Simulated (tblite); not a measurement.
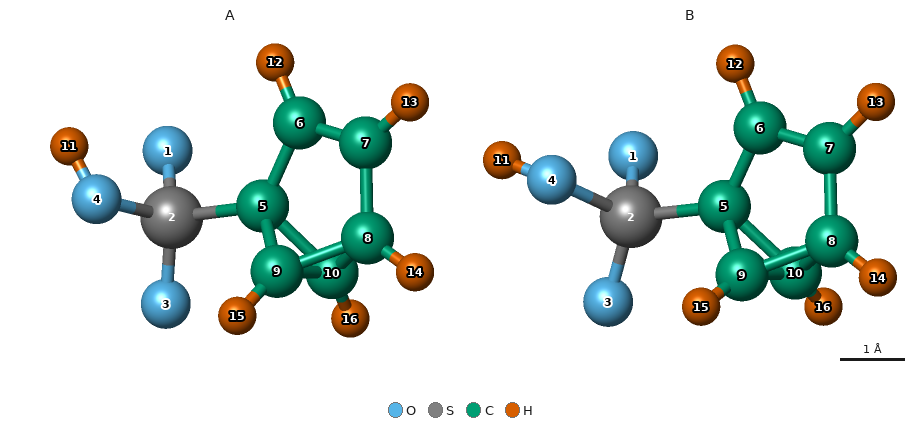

Two geometries of C6H6O3S, drawn at one scale. One is the start of a relaxation, the other its converged end. The picture is a ball-and-stick view, seen at a tilt.

Level of theory: tblite, GFN2-xTB geometry optimisation, gas phase. 

Which of the two is the end point?

Structure A is the relaxed one. The largest move after the best rigid fit is that of H11, 0.56 Å. Largest moves by element: H 0.56 Å, O 0.32 Å, C 0.11 Å, S 0.10 Å. Some distances before and after: O1–S2 1.517 → 1.431 Å, S2–O4 1.701 → 1.617 Å, C9–C10 1.377 → 1.451 Å, C10–H16 1.016 → 1.068 Å. Among the angles between lasting bonds that change: C10–C9–H15 150.7° → 136.3°, O1–S2–O3 108.7° → 119.7°, C9–C10–H16 146.9° → 136.1°. Groups turn about S2–O4 by about 50°. After 69 geometry steps the energy has fallen by 116.7 kJ/mol.

Cost: the GFN2-xTB geometry optimisation behind this (16 atoms in its input) took 0.52 s (wall time) on one thread of Arm Neoverse V1, with a peak memory of 0.18 GiB. The host was shared with other jobs.
